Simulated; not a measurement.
# Single-point calculation, with input and output: PtIBr

PtIBr (slab, 3 atoms in the cell), computed with DFT PBE+D3(BJ), scalar-relativistic, plane waves, PAW, no spin polarisation.

It belongs to a series of runs on one base structure; here: clean surface. Figures and captions count atoms from 1; the log counts them from 0 in places.

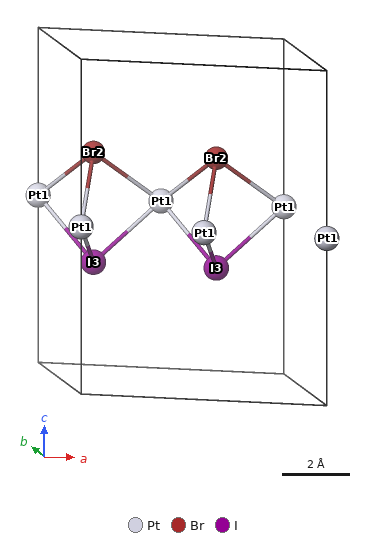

**Figure 1.** The input geometry (ball-and-stick view of the 2 × 1 repeat of the cell, with the vacuum cut short, seen slightly off an axis; atoms are numbered from 1 in the order of the input). An atom can appear more than once, as a periodic image. Near neighbours in the periodic cell (some may lie outside the picture): Pt has 3 Br at 2.76 Å and 3 I at 2.74 Å; Br has 3 Pt at 2.76 Å; I has 3 Pt at 2.74 Å.

The input
```yaml
crystal:
  lattice:
    - [3.7336363157, 0.0, 0.0]
    - [-1.8668181578, 3.2334238979, 0.0]
    - [0.0, 0.0, 21.4132031819]
  atoms:
    - { symbol: Pt, position: [0.0, 0.0, 0.4994682649] }
    - { symbol: Br, position: [0.3333333333, 0.6666666667, 0.5796985662] }
    - { symbol: I, position: [0.3333333333, 0.6666666667, 0.4203014338] }
basis:
  ecutwfc: 420.0
  fft_grid_basis: typed
kpoints:
  mp_grid: { grid: [27, 27, 1] }
hamiltonian:
  xc: pbe
  dispersion: d3bj
  pseudopotentials: { kind: paw }
scf:
  occupations: { method: gaussian, width: 0.05 }
output:
  forces: true
  eigenvalues: true
  band_densities:
    - { e_range: [-2.0, -1.0] }
    - { e_range: [-1.0, -0.5] }
    - { e_range: [-0.5, -0.25] }
    - { e_range: [-0.25, 0.0] }
    - { e_range: [0.0, 0.25] }
    - { e_range: [0.25, 0.5] }
    - { e_range: [0.5, 1.0] }
    - { e_range: [1.0, 1.5] }
  band_residual_tolerance: 1.0e-05
  write_potential: true
  elf: true
  write_density: true
  volumetric_format: npy
efield:
  axis: 3
  dipole_correction: true
  ramp_width: 0.04
checkpoint:
  read: start.run
  write: ck
  compress: false
  write_wavefunctions: false
  write_every: 100000
```

Hardware: 1 thread of Arm Neoverse V2, 112 GiB of memory available, shared host.

Run as:
```bash
dft run input.yaml --threads 1 --pin off --max-ram 2211MiB --backend cpu --events-out ev --progress --plain --runs-dir out
```

Output
```
Engine: dft, aarch64-unknown-linux-gnu
Pseudopotentials: kind: paw
Pseudopotential: Pt, paw, valence charge 18, recommended cutoff 420 eV (normal), Pt.paw
Pseudopotential: Br, paw, valence charge 7, recommended cutoff 420 eV (normal), Br.paw
Pseudopotential: I, paw, valence charge 17, recommended cutoff 420 eV (normal), I.paw
Functional definition: PBE
  parameter kappa = 0.804
  parameter beta = 0.06672455060314922
  exchange = pbe_x(kappa = kappa, mu = beta*pi^2/3)
  correlation = pbe_c(beta = beta)
Crystal: 3 atoms, lattice volume = 258.509 Å³
Basis set: ecut = 420 eV, 5087 PW (Γ), exchange–correlation on 50×50×288 points (8 copies of the dense FFT grid, shifted against one another)
Bands: 26, of which v1, the nominal top of the filled ones, is band 21 counted from 1 (20 counted from 0)
Symmetry: 6 space group operations
Space group: P3m1 (ITA 156), of the structure as read, at distance tolerance 6.4e-5 Å
k-points: 75 of 729 (time reversal used)
Non-local potential: Pt, projectors of the file, l = 0: 3, l = 1: 2, l = 2: 2, l = 3: 1
Non-local potential: Br, projectors of the file, l = 0: 2, l = 1: 2, l = 2: 2
Non-local potential: I, projectors of the file, l = 0: 2, l = 1: 2, l = 2: 2, l = 3: 2
PAW form: soft (Blöchl's): semilocal exchange-correlation on the pseudo side does not see the compensation charge
PAW one-centre angular grid: Pt, 590 points (default); XC on 64 Gauss nodes
PAW one-centre angular grid: Br, 110 points (default); XC on 64 Gauss nodes
PAW one-centre angular grid: I, 590 points (default); XC on 64 Gauss nodes
Initial density: read from a saved state, or passed on in memory by an earlier SCF of this step, an earlier step, the calling program or the single point that the run made first
Stability of the state it starts from, as read at its close in the unpolarized treatment: not read negative (Ritz values of 1 − χ₀K, real part plus size of imaginary part, from 1.2 to 1.8, by its mixing steps under the symmetry group of the SCF that read it)
Initial wavefunctions: pseudopotential atomic-orbital guess
Functional: x = pbe(κ = 0.804, μ = 0.2195149727645171), c = pbe(β = 0.06672455060314922)
iter 1 solved again at ethr=3.47e-6 eV; its pass at ethr=3.10e-3 eV (dr2=1.46e-3 eV) is discarded
SCF iter   1: F=—  HF=-22818.910643 eV  |F-HF|=—  |Δ(HF+E_count)|=         —  Δρ=1.35e-4  dr2=1.40e-4  ethr=3.47e-6  p=-0.074 e·Å  D=-5.18e-2 V/Å  ΔV_dip=1.11 eV  dr2_dipole=2.90e-5  V_vac-E_F(+/−)=5.45/4.34 eV  ⟨swp⟩=3.0  Hψ=17233  notcnv=0
efield: sawtooth ramp at fractional position 0.9800 (handed on by an earlier solve), width 0.0400; the density the first Hamiltonian is built on has a dipole p = -0.074 e·Å; the dipole correction subtracts the counter field D = -5.18e-2 V/Å, which shifts the + side's vacuum level by +1.11 eV against the − side's; the planar-averaged density in the ramp window peaks in size at 2.3e-6 e/Å³
preconditioner: auto → LDOS  [metal: Δε(μ)=0.007 eV  Ē_g=8.977 eV  σ=0.050 eV  W_gap=0.07  n_scr=30 (ndim 8)  ℏωp=11.3 eV  f_vac=0.670  D(μ)=4.95/eV (n_scr^D=12)  β→1.0]
SCF iter   2: F=—  HF=-22818.910636 eV  |F-HF|=—  |Δ(HF+E_count)|=   6.83e-6  Δρ=6.63e-5  dr2=3.43e-5  ethr=3.32e-7  p=-0.074 e·Å  D=-5.16e-2 V/Å  ΔV_dip=1.11 eV  dr2_dipole=2.96e-6  V_vac-E_F(+/−)=5.44/4.34 eV  ⟨swp⟩=2.4  Hψ=2781  notcnv=0
SCF iter   3: F=—  HF=-22818.910720 eV  |F-HF|=—  |Δ(HF+E_count)|=   8.44e-5  Δρ=4.96e-5  dr2=2.19e-5  ethr=8.17e-8  p=-0.074 e·Å  D=-5.17e-2 V/Å  ΔV_dip=1.11 eV  dr2_dipole=4.03e-6  V_vac-E_F(+/−)=5.45/4.34 eV  ⟨swp⟩=2.0  Hψ=2681  notcnv=0
SCF iter   4: F=—  HF=-22818.910720 eV  |F-HF|=—  |Δ(HF+E_count)|=   4.88e-7  Δρ=2.30e-5  dr2=4.58e-6  ethr=5.22e-8  p=-0.074 e·Å  D=-5.15e-2 V/Å  ΔV_dip=1.10 eV  dr2_dipole=2.44e-7  V_vac-E_F(+/−)=5.44/4.34 eV  ⟨swp⟩=2.2  Hψ=2526  notcnv=0
SCF iter   5: F=—  HF=-22818.910722 eV  |F-HF|=—  |Δ(HF+E_count)|=   2.04e-6  Δρ=1.21e-5  dr2=7.80e-7  ethr=1.09e-8  p=-0.074 e·Å  D=-5.15e-2 V/Å  ΔV_dip=1.10 eV  dr2_dipole=7.22e-11  V_vac-E_F(+/−)=5.44/4.34 eV  ⟨swp⟩=1.4  Hψ=2179  notcnv=0
SCF iter   6: F=—  HF=-22818.910723 eV  |F-HF|=—  |Δ(HF+E_count)|=   1.25e-6  Δρ=5.74e-6  dr2=1.55e-7  ethr=1.86e-9  p=-0.074 e·Å  D=-5.15e-2 V/Å  ΔV_dip=1.10 eV  dr2_dipole=3.72e-11  V_vac-E_F(+/−)=5.44/4.34 eV  ⟨swp⟩=2.1  Hψ=2470  notcnv=0
SCF iter   7: F=-22818.910724 eV  HF=-22818.910724 eV  |F-HF|=3.31e-8  |Δ(HF+E_count)|=   4.80e-7  Δρ=1.92e-6  dr2=1.22e-8  ethr=2.38e-10  p=-0.074 e·Å  D=-5.15e-2 V/Å  ΔV_dip=1.10 eV  dr2_dipole=8.24e-10  V_vac-E_F(+/−)=5.44/4.34 eV  ⟨swp⟩=21.6  Hψ=18199  notcnv=0
SCF 1 converged in 7 iterations: F = -22818.910724 eV  dr2 = 1.22e-8
  greatest PAW one-centre occupation: 1.000 electrons in one spin orbital (limit 2), on the Pt atom at site 0 (counted from 0), in its partial waves of l = 0
```

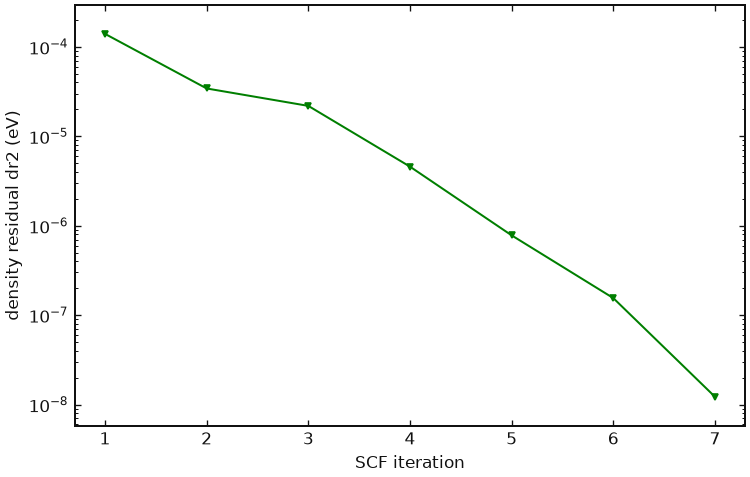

**Figure 2.** Convergence of the self-consistent field: density residual dr2 against the SCF iteration. The residual falls at every step.

```
WARN: The output density's exchange-correlation potential varies sharply where the density is thin. Do not read a vacuum level from v_tot or v_xc, or from such a field of the output density. On a cell that repeats whose density bears no net charge and no dipole along the vacuum's axis use v_es (v_loc + v_h of the components); under efield.dipole_correction with no amplitude use v_es + v_field, which holds any external_charges[].barrier, or the levels of the report's work_function block, which leave it out; under a non-zero efield.amplitude the vacuum is tilted and has no level; on a cell that repeats and bears such a dipole with no correction it is tilted too, and efield.dipole_correction with no amplitude gives each side of its ramp a level where efield: is served; in a cell that repeats whose density bears a net charge (total_charge, or a fill off its count) it is curved and has none; of a slab under crystal.periodic whose density bears no net charge use v_es, which has a level on each side, short of where the two are joined; of another it falls or rises all the way out and has none; of a slab beside external_charges read slab_vacuum_level instead, which it has where they leave it neutral. The grid or the basis barely resolves most such structure, and the values can differ between equally converged runs; as a rule a tighter scf.convergence.dr2_threshold does not remove it. Where the density itself ripples (under the LDA too) a higher basis.ecutwfc lessens it. The files hold the spikes' plane waves up to the density's cutoff. Files: v_tot_of_output_density and the like, and their columns of v_z.tsv (output.write_potential); v_xc_of_output_density and the like, and their columns of v_comp_z.tsv (output.write_potential_components). Measured: with its Gaussian average of σ = 0.25 Å subtracted twice, the exchange-correlation potential is over 0.1 eV at 3 of the grid points where the equally averaged density (valence and model cores) is under 1e-3 e/Å³, and 0.128 eV at the most among them, at an averaged density of 1.9e-9 e/Å³. The input density's (outcome.potential() and, of a run that writes arrays, v_tot and v_xc) is over 0.1 eV, so measured, at 51 points of its own thin density, 0.167 eV at the most. See output.write_potential in the manual, Limitations
SCF converged after 7 iterations
Free energy (F): -22818.910724 eV
Harris-Foulkes:  -22818.910724 eV  (|F-HF|=3.31e-8)
Internal energy: -22818.904556 eV  (E = F + TS)
E sigma→0 (E₀):  -22818.907640 eV
Entropy (-TS):   -0.006168 eV (-2.056 meV/atom)
Fermi energy:    -0.394537 eV
Dipole field:    D = -0.051564 V/Å  (p = -0.073665 e·Å, saw-weighted, corrected)
Work function:   Φ+ = 5.4444 eV   Φ− = 4.3403 eV
Levels:          The Fermi level and band energies are counted from a zero that moves with the ramp; work functions are not
--- Per-component energies (eV) ---
  E_band       = -1109.825721
  E_kinetic    = 959.722737
  E_local      = -33410.685348  (includes V_loc(G=0)·N_el)
  E_nonlocal   = 180.993532
  E_hartree    = 16204.059524
  E_xc         = -651.705055
  E_vxc        = -531.577545  (∫ρ·V_xc dr)
  E_paw        = -16516.853086  (= ΣΔE_a)
  E_vpaw       = -715.518946  (= ΣTr[D̂ρ^β])
  E_aug_tail   = 0.000189  (compensation charges beyond the density's cutoff)
  E_efield     = 0.001899  (sawtooth field / dipole correction)
  E_vefield    = -0.886761  (∫n·V_field dr)
  E_ewald      = 10416.447101
  E_disp       = -0.886049  (pairwise vdW)
  E_smearing   = -0.006168  (= −TS)
  E_closure    = -0.000000  (closes the sum)
  Σ components = -22818.910724   (vs F -22818.910724, Δ=0.00e0)
--- Forces (eV/Å), atoms counted from 1 ---
  atom   1  Pt     0.00000000     0.00000000     0.02391734
  atom   2  Br     0.00000000    -0.00000000    -0.00891231
  atom   3  I     -0.00000000    -0.00000000    -0.01502264
  max |Σ_I F_I| component: 1.76e-5 eV/Å
--- Band table (eV; the first three rows and the last of 75) ---
  k-point 0: bands = ["-98.2231", "-52.7366", "-52.3831", "-52.3831", "-46.7093", "-46.7093", "-46.6897", "-46.6897", "-46.6873", "-15.9971", "-14.8959", "-6.5912", "-4.2646", "-4.2646", "-3.8693", "-3.8693", "-3.2863", "-2.8514", "-1.0076", "-1.0076", "-0.3060", "-0.3060", "1.6888", "3.5067", "4.3927", "4.7514"]
  k-point 1: bands = ["-98.2231", "-52.7366", "-52.3832", "-52.3831", "-46.7093", "-46.7093", "-46.6897", "-46.6897", "-46.6872", "-15.9901", "-14.8869", "-6.5765", "-4.3012", "-4.2585", "-3.9103", "-3.8819", "-3.2535", "-2.8577", "-1.0388", "-1.0052", "-0.3661", "-0.3160", "1.7559", "3.5293", "4.4329", "4.7742"]
  k-point 2: bands = ["-98.2231", "-52.7366", "-52.3836", "-52.3832", "-46.7093", "-46.7091", "-46.6898", "-46.6897", "-46.6871", "-15.9697", "-14.8603", "-6.5330", "-4.4085", "-4.2421", "-4.0107", "-3.9165", "-3.1825", "-2.8764", "-1.1199", "-1.0019", "-0.5192", "-0.3417", "1.9326", "3.5944", "4.5339", "4.8367"]
  k-point 74: bands = ["-98.2230", "-52.7358", "-52.3898", "-52.3895", "-46.7071", "-46.7069", "-46.6903", "-46.6902", "-46.6849", "-15.4034", "-13.9174", "-6.2852", "-6.0688", "-5.2229", "-4.8347", "-4.3922", "-4.0761", "-2.6965", "-2.4233", "-1.0780", "-0.7589", "-0.2021", "2.4198", "3.8457", "6.6203", "6.9789"]
--- Band densities, each state counted as filled ---
  window                                       electrons  max residual (eV)  cut levels
  e_range: [-2, -1]                             2.600823             1.9e-9           0
  e_range: [-1, -0.5]                           2.117970             2.7e-9           0
  e_range: [-0.5, -0.25]                        0.746228             3.5e-9           0
  e_range: [-0.25, 0]                           0.444444             4.1e-9           0
  e_range: [0, 0.25]                            2.085048             3.5e-6           0
  e_range: [0.25, 0.5]                          0.000000                  -           0
  e_range: [0.5, 1]                             0.000000                  -           0
  e_range: [1, 1.5]                             0.000000                  -           0
```

File band_densities.tsv
```
# window	n_electrons	max_residual_ev	n_cut_levels
# fermi_ev = -0.394537
# range_zeros_ev = -0.394537
# range_zeros_ev: from where a range's energies are measured, in spin up and in spin down where the run solves two channels
e_range_-2_-1	2.600823	1.879e-9	0
e_range_-1_-0.5	2.117970	2.702e-9	0
e_range_-0.5_-0.25	0.746228	3.525e-9	0
e_range_-0.25_0	0.444444	4.098e-9	0
e_range_0_0.25	2.085048	3.481e-6	0
e_range_0.25_0.5	0.000000	-	0
e_range_0.5_1	0.000000	-	0
e_range_1_1.5	0.000000	-	0
```

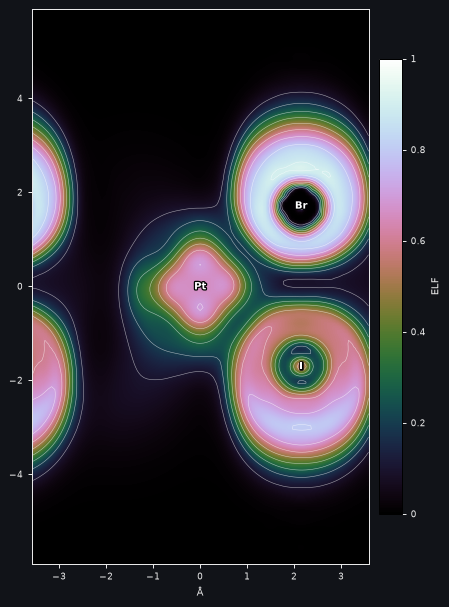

**Figure 3.** Electron localisation function on the (110) plane of the calculation cell, a cut from vacuum to vacuum. Atoms in the plane: Pt, Br and I. Pt–I (2.74 Å): the ELF peaks at about 0.60 in the valence shell of I, 1.1 Å from its nucleus, and drops to about 0.25 between the two atoms. Pt–Br (2.76 Å): the ELF peaks at about 0.85 in the valence shell of Br, 0.9 Å from its nucleus, and drops to about 0.20 between the two atoms; a polar contact without a shared pair, in a metal. The strong features right at Pt lie inside the PAW spheres (semicore, d or f shells) and say nothing about bonding. The fields are those of the smooth PAW valence density.

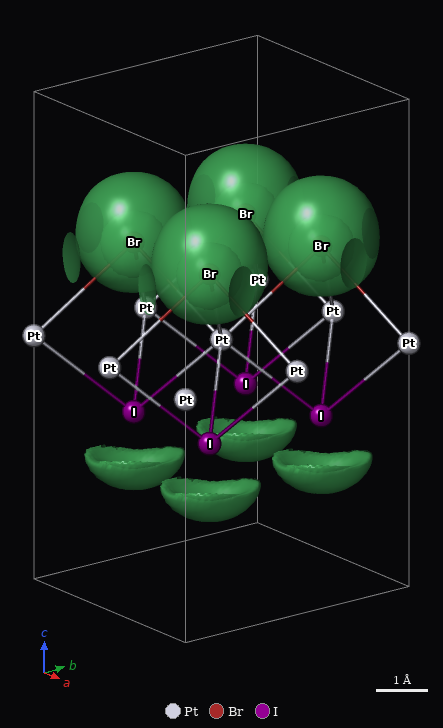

**Figure 4.** Isosurface of the electron localisation function at 0.75 (green), seen slightly off an axis. Core shells and regions of very low density are left out. Sticks mark near contacts. Along the contacts the grid gives the following. Pt–I (2.74 Å): the ELF peaks at about 0.60 in the valence shell of I, 1.1 Å from its nucleus, and drops to about 0.25 between the two atoms. Pt–Br (2.76 Å): the ELF peaks at about 0.85 in the valence shell of Br, 0.9 Å from its nucleus, and drops to about 0.20 between the two atoms (a polar contact without a shared pair, in a metal).

Results in brief

- outcome: converged
- electrons treated: 42
- free energy: −22818.9107 eV
- work function, top face: 5.44 eV
- work function, bottom face: 4.34 eV
- Fermi energy: −0.395 eV
- gap on the k-point mesh: none (metallic)
- work function (upper face): 5.44 eV
- largest force (length of the vector): 0.024 eV/Å
- wall time: 58 s
- peak memory: 0.68 GiB

Notes

Warnings of the run: the exchange-correlation potential is rough where the density is thin. Spin–orbit coupling is left out, which matters for Pt.
